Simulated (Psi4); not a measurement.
Run report: SiH3F, single-point calculation (part 2 of 2)

The same run, continued: SiH3F, multiplicity 3, SMILES F[SiH3]; CCSD/def2-TZVPP, UHF (Psi4 1.11). The geometry is that of the parent species in another charge or spin state. The geometry comes from this level: PBE0-D4/def2-TZVP.

Geometry of the input (Å):
```
F  -1.2746  0.1628  0.8580
Si 0.0433  -0.0193  -0.0307
H  -0.3678  -0.1926  -1.4437
H  0.7686  -1.2179  0.4516
H  0.8805  1.1934  0.1234
```

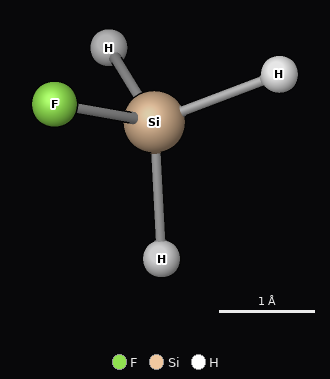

*The structure as given in the input (ball-and-stick view, seen at a tilt).*

What the program printed, continued
```
      Number of irreps:                  1
      Integral cutoff                 1.00e-12
      Number of functions per irrep: [ 115 ]

 OEINTS: Overlap, kinetic, potential, dipole, and quadrupole integrals
         stored in file 35.

      Computing two-electron integrals...done
      Computed 21263722 non-zero two-electron integrals.
        Stored in file 33.

	Wfn Parameters:
	--------------------
	Wavefunction         = CCSD
	Number of irreps     = 1
	Number of MOs        = 115
	Number of active MOs = 109
	AO-Basis             = NONE
	Semicanonical        = false
	Reference            = UHF
	Print Level          = 1

	IRREP	# MOs	# FZDC	# DOCC	# SOCC	# VIRT	# FZVR
	-----	-----	------	------	------	------	------
	 A	   115	    6	    6	    2	    101	    0
	Transforming integrals...
	IWL integrals will be deleted.
	(OO|OO)...
	Presorting SO-basis two-electron integrals.
	Sorting File: SO Ints (nn|nn) nbuckets = 1
	Constructing frozen core operators
	Starting AA/AB first half-transformation.
	Sorting AA/AB half-transformed integrals.
	Starting BB first half-transformation.
	Sorting BB half-transformed integrals.
	First half integral transformation complete.
	Starting AA second half-transformation.
	Starting AB second half-transformation.
	Starting BB second half-transformation.
	Two-electron integral transformation complete.
	(OO|OV)...
	Starting AA second half-transformation.
	Starting AB second half-transformation.
	Starting BB second half-transformation.
	Two-electron integral transformation complete.
	(OO|VV)...
	Starting AA second half-transformation.
	Starting AB second half-transformation.
	Starting BB second half-transformation.
	Two-electron integral transformation complete.
	(OV|OO)...
	Starting AA/AB first half-transformation.
	Sorting AA/AB half-transformed integrals.
	Starting BB first half-transformation.
	Sorting BB half-transformed integrals.
	First half integral transformation complete.
	Starting AA second half-transformation.
	Starting AB second half-transformation.
	Starting BB second half-transformation.
	Two-electron integral transformation complete.
	(OV|OV)...
	Starting AA second half-transformation.
	Starting AB second half-transformation.
	Starting BB second half-transformation.
	Two-electron integral transformation complete.
	(OV|VV)...
	Starting AA second half-transformation.
	Starting AB second half-transformation.
	Starting BB second half-transformation.
	Two-electron integral transformation complete.
	(VV|OO)...
	Starting AA/AB first half-transformation.
	Sorting AA/AB half-transformed integrals.
	Starting BB first half-transformation.
	Sorting BB half-transformed integrals.
	First half integral transformation complete.
	Starting AA second half-transformation.
	Starting AB second half-transformation.
	Starting BB second half-transformation.
	Two-electron integral transformation complete.
	(VV|OV)...
	Starting AA second half-transformation.
	Starting AB second half-transformation.
	Starting BB second half-transformation.
	Two-electron integral transformation complete.
	(VV|VV)...
	Starting AA second half-transformation.
	Starting AB second half-transformation.
	Starting BB second half-transformation.
	Two-electron integral transformation complete.
	Frozen core energy     =   -405.04930450544242

	Size of irrep 0 of <AB|CD> integrals:     25.503 (MW) /    204.020 (MB)
	Total:                                    25.503 (MW) /    204.020 (MB)

	Size of irrep 0 of <ab|cd> integrals:     27.594 (MW) /    220.752 (MB)
	Total:                                    27.594 (MW) /    220.752 (MB)

	Size of irrep 0 of <Ab|Cd> integrals:    108.222 (MW) /    865.779 (MB)
	Total:                                   108.222 (MW) /    865.779 (MB)

	Size of irrep 0 of <IA|BC> integrals:      8.242 (MW) /     65.939 (MB)
	Total:                                     8.242 (MW) /     65.939 (MB)

	Size of irrep 0 of <ia|bc> integrals:      6.556 (MW) /     52.451 (MB)
	Total:                                     6.556 (MW) /     52.451 (MB)

	Size of irrep 0 of <Ia|Bc> integrals:      8.572 (MW) /     68.577 (MB)
	Total:                                     8.572 (MW) /     68.577 (MB)

	Size of irrep 0 of <iA|bC> integrals:      6.304 (MW) /     50.434 (MB)
	Total:                                     6.304 (MW) /     50.434 (MB)

	Size of irrep 0 of tIjAb amplitudes:       0.499 (MW) /      3.995 (MB)
	Total:                                     0.499 (MW) /      3.995 (MB)

	Nuclear Rep. energy          =     63.04280722425199
	SCF energy                   =   -389.93392781609276
	One-electron energy          =    -85.29104577880770
	Two-electron (AA) energy     =      9.57712600581845
	Two-electron (BB) energy     =      6.27700220277729
	Two-electron (AB) energy     =     21.50948703530712
	Two-electron energy          =     37.36361524390286
	Reference energy             =   -389.93392781609526

	total time  =         25 seconds =       0.42 minutes
            **************************
            *                        *
            *        CCENERGY        *
            *                        *
            **************************

    Nuclear Rep. energy (wfn)     =   63.042807224251995
    SCF energy          (wfn)     = -389.933927816092762
    Reference energy    (file100) = -389.933927816095263

    Input parameters:
    -----------------
    Wave function   =     CCSD
    Reference wfn   =     UHF
    Brueckner       =     No
    Memory (Mbytes) =     1600.0
    Maxiter         =    200
    R_Convergence   =     1.0e-07
    E_Convergence   =     1.0e-09
    Restart         =     Yes
    DIIS            =     Yes
    AO Basis        =     NONE
    ABCD            =     NEW
    Cache Level     =     2
    Cache Type      =     LRU
    Print Level     =     1
    Num. of threads =     1
    # Amps to Print =     10
    Print MP2 Amps? =     No
    Analyze T2 Amps =     No
    Print Pair Ener =     No
    Local CC        =     No
    SCS-MP2         =     False
    SCSN-MP2        =     False
    SCS-CCSD        =     False

MP2 correlation energy -0.3807962797836322
                Solving CC Amplitude Equations
                ------------------------------
  Iter             Energy              RMS        T1Diag      D1Diag    New D1Diag    D2Diag
  ----     ---------------------    ---------   ----------  ----------  ----------   --------
     0        -0.380796279783632    0.000e+00    0.000000    0.000000    0.000000    0.000000
     1        -0.386393692037647    9.776e-02    0.021288    0.000000    0.000000    0.000000
     2        -0.398098762611835    4.204e-02    0.025056    0.000000    0.000000    0.000000
     3        -0.403161586227300    3.398e-02    0.035984    0.000000    0.000000    0.000000
     4        -0.403673789723326    1.908e-02    0.046122    0.000000    0.000000    0.000000
     5        -0.404132654986921    1.181e-02    0.054070    0.000000    0.000000    0.000000
     6        -0.404623632281660    4.879e-03    0.056780    0.000000    0.000000    0.000000
     7        -0.404712012522351    2.592e-03    0.057982    0.000000    0.000000    0.000000
     8        -0.404710909913170    1.253e-03    0.058155    0.000000    0.000000    0.000000
     9        -0.404746485261790    7.168e-04    0.058345    0.000000    0.000000    0.000000
    10        -0.404721034606094    4.279e-04    0.058403    0.000000    0.000000    0.000000
    11        -0.404721604235839    2.888e-04    0.058370    0.000000    0.000000    0.000000
    12        -0.404719258847813    1.696e-04    0.058413    0.000000    0.000000    0.000000
    13        -0.404720301102884    1.087e-04    0.058391    0.000000    0.000000    0.000000
    14        -0.404724141150970    5.088e-05    0.058409    0.000000    0.000000    0.000000
    15        -0.404725012032418    2.063e-05    0.058416    0.000000    0.000000    0.000000
    16        -0.404725094650758    1.249e-05    0.058419    0.000000    0.000000    0.000000
    17        -0.404724937783976    8.120e-06    0.058419    0.000000    0.000000    0.000000
    18        -0.404724727032248    5.917e-06    0.058419    0.000000    0.000000    0.000000
    19        -0.404724643043543    4.283e-06    0.058418    0.000000    0.000000    0.000000
    20        -0.404724630164042    3.717e-06    0.058418    0.000000    0.000000    0.000000
    21        -0.404724623551605    3.516e-06    0.058418    0.000000    0.000000    0.000000
    22        -0.404724604864463    3.410e-06    0.058418    0.000000    0.000000    0.000000
    23        -0.404724611504265    3.188e-06    0.058418    0.000000    0.000000    0.000000
    24        -0.404724568350355    2.569e-06    0.058418    0.000000    0.000000    0.000000
    25        -0.404724638199399    1.593e-06    0.058418    0.000000    0.000000    0.000000
    26        -0.404724653711761    9.226e-07    0.058418    0.000000    0.000000    0.000000
    27        -0.404724661403867    5.859e-07    0.058418    0.000000    0.000000    0.000000
    28        -0.404724659287532    4.323e-07    0.058418    0.000000    0.000000    0.000000
    29        -0.404724647558542    2.482e-07    0.058418    0.000000    0.000000    0.000000
    30        -0.404724643569325    1.338e-07    0.058418    0.000000    0.000000    0.000000
    31        -0.404724640313714    8.037e-08    0.058418    0.000000    0.000000    0.000000
    32        -0.404724639020282    4.288e-08    0.058418    0.000000    0.000000    0.000000
    33        -0.404724638846644    2.504e-08    0.058418    0.000000    0.000000    0.000000
    34        -0.404724638552369    1.947e-08    0.058418    0.000000    0.000000    0.000000

    Iterations converged.

    Largest TIA Amplitudes:
              7   1         0.0505219165
              7   8         0.0394602384
              7   5         0.0384973483
              7   2         0.0263689356
              7   3         0.0172721115
              4   0        -0.0168168324
              7   9         0.0157591997
              1   1         0.0152889277
              3   1         0.0147005722
              7  12         0.0134837605

    Largest Tia Amplitudes:
              4   0         0.1466256367
              3   0         0.1108215800
              1   0         0.0354250100
              3   5        -0.0150188015
              4   5        -0.0148144680
              2   2        -0.0139077863
              4   4         0.0138247358
              1   4         0.0131577817
              2  11        -0.0128232856
              4  10        -0.0120011102

    Largest TIJAB Amplitudes:
      7   6   7   5         0.0161606654
      7   6  10   5         0.0156787756
      7   5   9   5         0.0139886250
      7   5   6   1        -0.0138074755
      7   6   6   0        -0.0132938232
      7   5   8   5         0.0124277426
      7   5   6   5        -0.0122984110
      4   3  44  43         0.0115961976
      7   6  10   6         0.0110003373
      7   6   7   2         0.0107191828

    Largest Tijab Amplitudes:
      4   3   1   0         0.0160789046
      5   4   2   0        -0.0141519494
      4   3  10   0         0.0137179914
      3   2  46  45        -0.0130312998
      3   2  20   0        -0.0115640930
      5   3   8   0        -0.0113329741
      5   4   8   0        -0.0111852340
      3   2  20  19        -0.0111132844
      4   3  17   0        -0.0100062153
      3   2  11   0        -0.0091082759

    Largest TIjAb Amplitudes:
      7   4   6   0        -0.0522077107
      7   5   7   0         0.0430339903
      6   4   0   0        -0.0330418544
      5   4   1   0        -0.0320303044
      6   5  11   0         0.0293500225
      6   5   2   0        -0.0273973765
      6   5   5   0        -0.0269291546
      7   4   5   1        -0.0264660014
      5   5   0   0        -0.0259904682
      7   4   9   0         0.0258175009

    SCF energy       (wfn)                    = -389.933927816092762
    Reference energy (file100)                = -389.933927816095263

    Opposite-spin MP2 correlation energy      =   -0.288592556082309
    Same-spin MP2 correlation energy          =   -0.092203723701323
    Singles MP2 correlation energy            =   -0.000000000000000
    MP2 correlation energy                    =   -0.380796279783632
      * MP2 total energy                      = -390.314724095878887

    Opposite-spin CCSD correlation energy     =   -0.318812906317916
    Same-spin CCSD correlation energy         =   -0.085911732234453
    Singles CCSD correlation energy           =   -0.000000000000000
    CCSD correlation energy                   =   -0.404724638552369
      * CCSD total energy                     = -390.338652454647615
```

Key numbers

- outcome: converged
- total energy: −390.338652 hartree
- SCF energy: −389.933928 hartree
- MP2 energy: −390.314724 hartree
- CCSD energy: −390.338652 hartree
- correlation energy: −0.404725 hartree
- basis functions: 115
- T1 diagnostic: 0.058
- ⟨S²⟩: 2.009
- wall time: 2.6 min
- peak memory: 1.4 GiB

Remarks

Also noted for this run: large T1.

Hardware used: one thread of Intel Xeon 6975P-C (Granite Rapids). The host was shared with other jobs.
